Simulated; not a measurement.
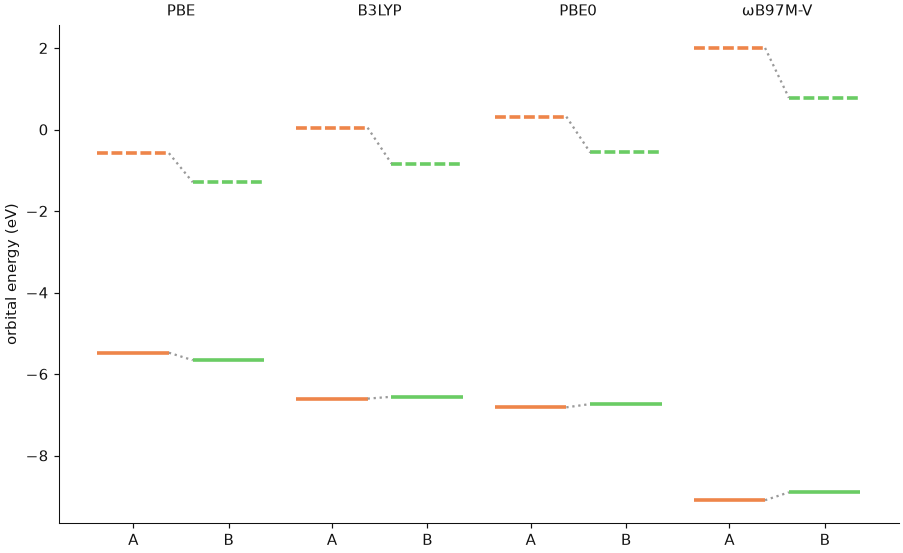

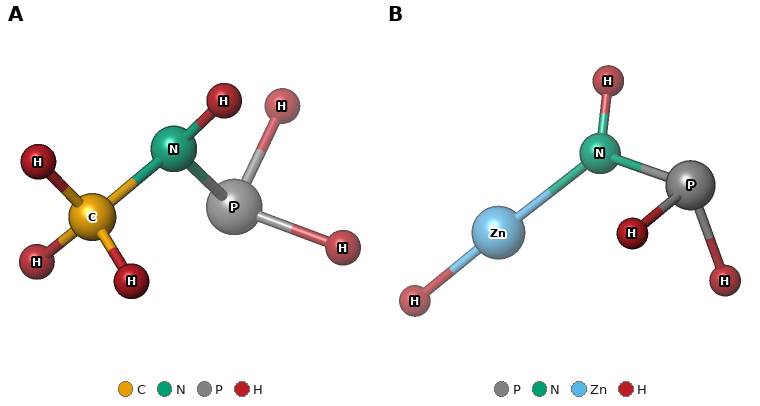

One change: A, CH₆NP (SMILES CNP), becomes B, ZnPNH₄ (SMILES P[NH][ZnH]). CH₃ on N is replaced by ZnH. HOMO (solid) and LUMO (dashed) computed in def2-TZVPP at PBE0-D4/def2-TZVP geometries, both minima by their frequencies, gas phase. Empty levels above zero depend strongly on the basis.

### What does the change do to HOMO and LUMO?

PBE: the HOMO falls by 0.18 eV, the LUMO falls by 0.71 eV, and the separation goes from 4.90 to 4.37 eV. B3LYP: the HOMO rises by 0.05 eV, the LUMO falls by 0.88 eV, and the separation goes from 6.65 to 5.72 eV. PBE0: the HOMO rises by 0.08 eV, the LUMO falls by 0.88 eV, and the separation goes from 7.13 to 6.17 eV. ωB97M-V: the HOMO rises by 0.19 eV, the LUMO falls by 1.22 eV, and the separation goes from 11.10 to 9.68 eV.

### Do the functionals agree on the effect?

Not on every direction; the HOMO shift lies between −0.18 and 0.19 eV and the LUMO shift between −1.22 and −0.71 eV, while the separations themselves differ by up to 6.2 eV between functionals.
